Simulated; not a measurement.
**CHBr₂F (SMILES FC(Br)Br): density, localisation and related maps**

Input

```
crystal:
  periodic: [false, false, false]
  atoms:
    - {symbol: C, position_ang: [0.360200, -0.499084, 0.378358]}
    - {symbol: Br, position_ang: [-0.506167, 0.705324, 1.637635]}
    - {symbol: Br, position_ang: [1.989326, 0.265924, -0.361610]}
    - {symbol: F, position_ang: [0.640200, -1.656225, 0.982189]}
    - {symbol: H, position_ang: [-0.335819, -0.655200, -0.456082]}
basis:
  gaussian:
    orbitals: def2-TZVPD
output: {forces: true, orbitals: {seedname: orbitals}}
hamiltonian:
  xc: pbe0
```

Run with:

```sh
dft run input.yaml --threads 2 --pin off --max-ram 4350MiB --events-out events.jsonl --progress --plain --runs-dir runs
```

Geometry: r2SCAN-D4/def2-SVP.

All numbers below come from isolated molecule in a Gaussian basis; Kohn-Sham density functional theory, functional PBE0.

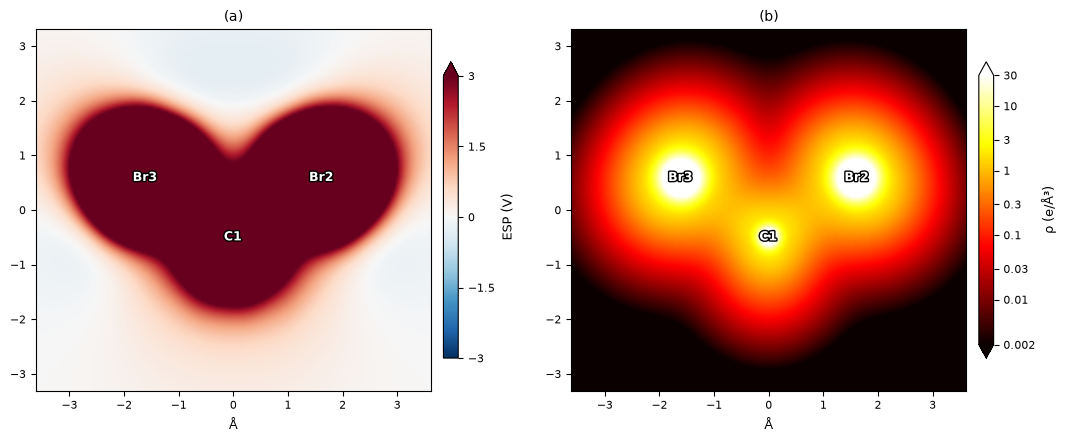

Figure 1. (a) molecular electrostatic potential; (b) total electron density on the plane of atoms Br2, C1 and Br3.

**Describe what can be read from this map.**

- The plane passes through C and Br nuclei.
- C–Br (1.95 Å): ρ is about 1.1 e/Å³ halfway.
- The potential has no marked negative region in this plane.

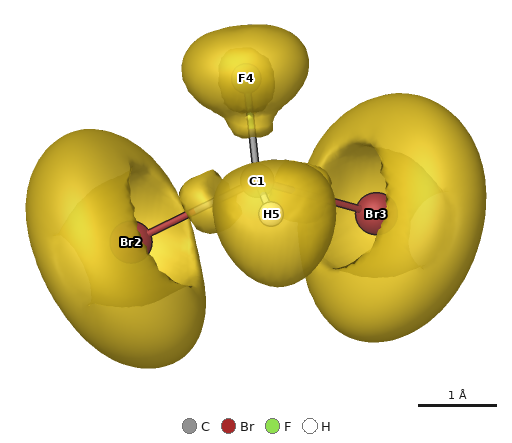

Figure 2. Isosurface of the ELF at 0.75 (yellow), seen at an oblique angle. Only the valence region is drawn (cores and ρ < 0.01 e/Å³ removed).

**Describe the localisation domains.**

At this value the surface marks out two regions between bonded Br–C atoms (shared pairs), one region around a hydrogen nucleus, one region on F in which the atom's valence shell and bonds are merged and two rings or bowls of non-bonding electrons around Br.


C–F (1.33 Å): the ELF peaks at about 0.80 between the atoms: a polar covalent bond. C–Br (1.95 Å): the ELF peaks at about 0.90 between the atoms (a covalent bond).

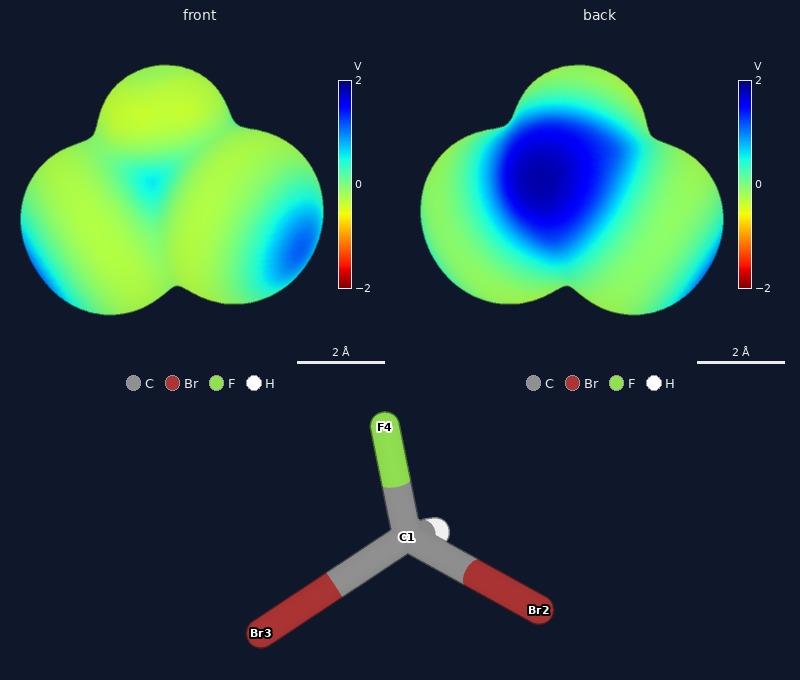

Figure 3. The electrostatic potential painted on the density surface at 0.002 e/bohr³, seen from the front and from behind; the colour scale runs from red (negative) to blue (positive). The bare structure is drawn below in the same view.

**Which sites attract a positive test charge, and which a negative one?**

A positive charge is drawn to the negative regions and a negative charge to the positive ones. The most negative region (about −0.4 V) lies over F4, the most positive (about +1.8 V) over H5. Br2 shows a σ-hole: about +1.1 V at the tip opposite its bond, against about −0.2 V on its flanks. Br3 shows a σ-hole: about +1.1 V at the tip opposite its bond, against about −0.2 V on its flanks.

The run behind this (5 atoms in its input) took 5.7 s on 2 threads of Intel Xeon 6975P-C (Granite Rapids). The host was shared, and the program was a development build.
